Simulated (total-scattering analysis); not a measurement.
# Zinc-blende InP from 200 to 1990 K: peaks of G(r) and thermal motion

512 atoms of zinc-blende InP were heated step by step at zero pressure. The method: classical molecular dynamics, Vashishta potential (Branicio, Rino, Gan and Tsuzuki, J. Phys.: Condens. Matter 21, 095002 (2009)). On the left stands the X-ray G(r) at four temperatures, each an average over 5.2 ps, on the right the mean square displacement along one direction.

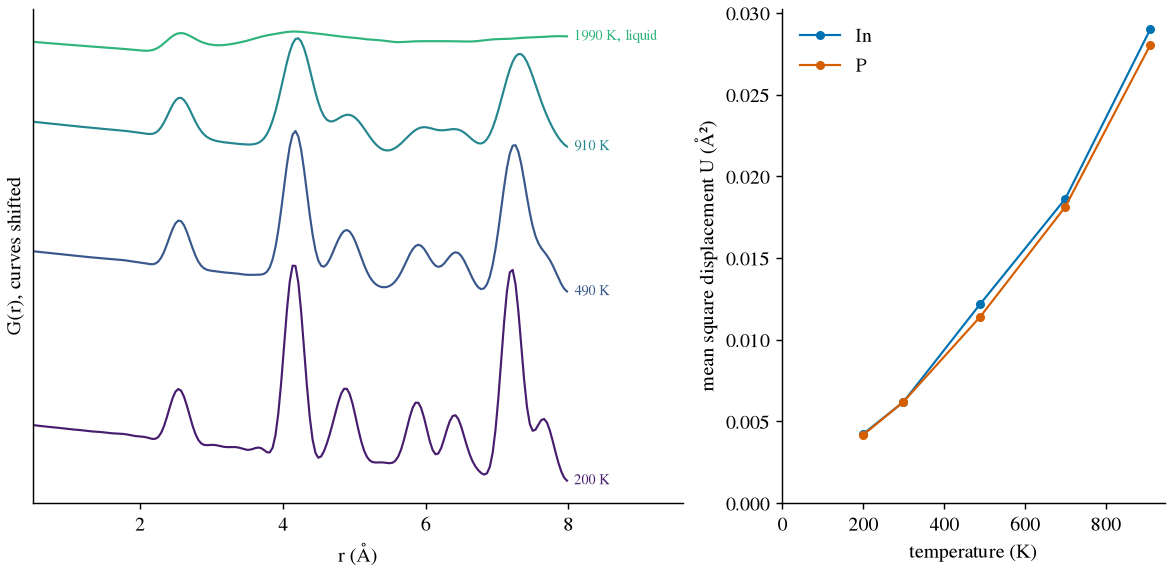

The peaks of G(r) are the distances between atoms; small ripples between them can come from the limited range of Q. Heating makes them wider and lower, since every atom swings further: U of In grows from 0.0042 Å² at 200 K to 0.029 Å² at 910 K. Over that range T rises 4.5-fold and U between 6.7-fold (P) and 6.9-fold (In), more than in proportion, since the vibrations aren't quite harmonic. The motion is classical, so U goes to zero with the temperature; real atoms keep their zero-point motion. The crystal still holds at 910 K, and the run at 1990 K is liquid. A periodic crystal has no surface where melting could begin and overheats, so these runs only say that the potential's melting point lies below 1990 K.

Unless a measurement is named, the values are calculated.

Run time: 18 s on 1 thread of Arm Neoverse V2, shared host (LAMMPS, dynamics of 29004 steps in all, InP, 512 atoms).
